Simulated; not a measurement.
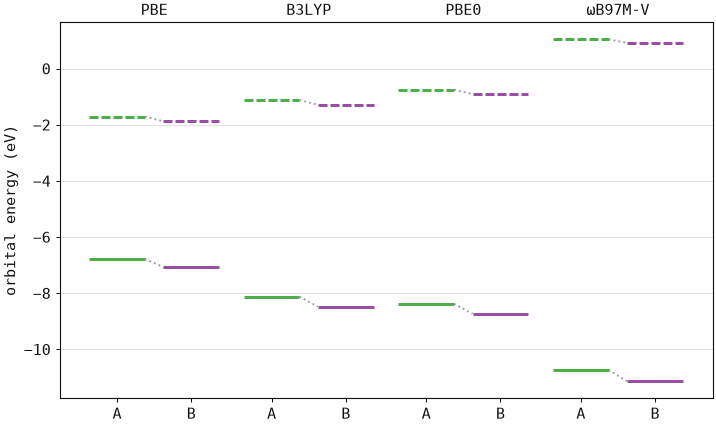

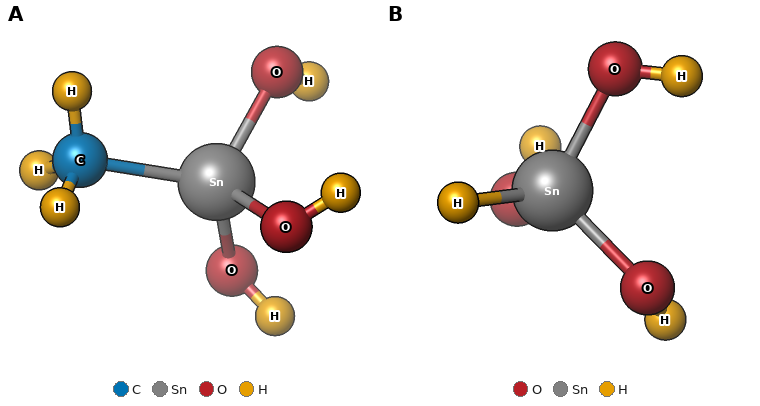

One change: A, CH₆O₃Sn (SMILES [CH3][Sn]([OH])([OH])[OH]), becomes B, SnH₄O₃ (SMILES [OH][SnH]([OH])[OH]). CH₃ on Sn is replaced by H. HOMO (solid) and LUMO (dashed) computed in def2-TZVPP at PBE0-D4/def2-TZVP geometries, both minima by their frequencies, gas phase. Empty levels above zero depend strongly on the basis.

**What does the change do to HOMO and LUMO?**

PBE: the HOMO falls by 0.29 eV, the LUMO falls by 0.18 eV, and the separation goes from 5.07 to 5.19 eV. B3LYP: the HOMO falls by 0.36 eV, the LUMO falls by 0.17 eV, and the separation goes from 7.00 to 7.19 eV. PBE0: the HOMO falls by 0.36 eV, the LUMO falls by 0.16 eV, and the separation goes from 7.63 to 7.82 eV. ωB97M-V: the HOMO falls by 0.41 eV, the LUMO falls by 0.12 eV, and the separation goes from 11.77 to 12.06 eV.

**Do the functionals agree on the effect?**

They agree on the direction for both levels; the HOMO shift lies between −0.41 and −0.29 eV and the LUMO shift between −0.18 and −0.12 eV, while the separations themselves differ by up to 6.9 eV between functionals.

Note: core potentials past krypton; spin-orbit coupling is left out, and with Sn it can shift these values.
